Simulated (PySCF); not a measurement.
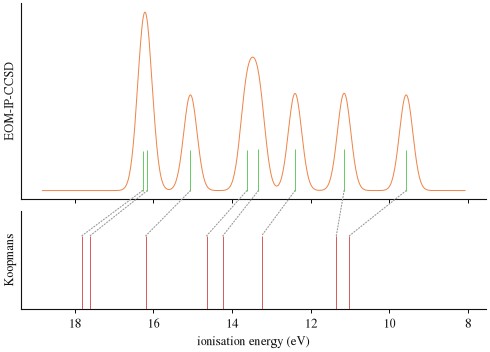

Valence photoelectron lines of C₃H₇N, SMILES C=NCC: vertical EOM-IP-CCSD/aug-cc-pVDZ (frozen core, PySCF 2.14.0, at a PBE0-D3(BJ)/def2-SVP geometry (no frequency check); 8 lines, one for each of the 8 highest orbitals, so a line of a deeper orbital can be missing among them) above, Hartree-Fock orbital energies with the sign turned below, non-relativistic; dotted lines join each line to its leading orbital. Stick heights are one-hole weights (summed over degenerate lines), not cross-sections; Gaussian width 0.40 eV.

What is the first vertical ionisation energy, and how far is Koopmans' value off?

Answer. 9.57 eV from the HOMO; Koopmans gives 11.02 eV, 1.45 eV too high.

List the lines.

Answer.
```tsv
hole	EOM-IP-CCSD (eV)	Koopmans (eV)	one-hole weight
HOMO	9.57	11.02	0.95
HOMO-1	11.15	11.35	0.96
HOMO-2	12.40	13.25	0.96
HOMO-3	13.33	14.23	0.96
HOMO-4	13.62	14.65	0.95
HOMO-5	15.06	16.19	0.95
HOMO-6	16.15	17.61	0.95
HOMO-7	16.27	17.82	0.93
```

Known limits of this run: small basis, so the lines can lie some tenths of an eV too low; one conformer of a flexible molecule.

Run time: the PySCF run behind this (11 atoms in its input) took 4.2 min of wall time on one thread (processor not recorded).
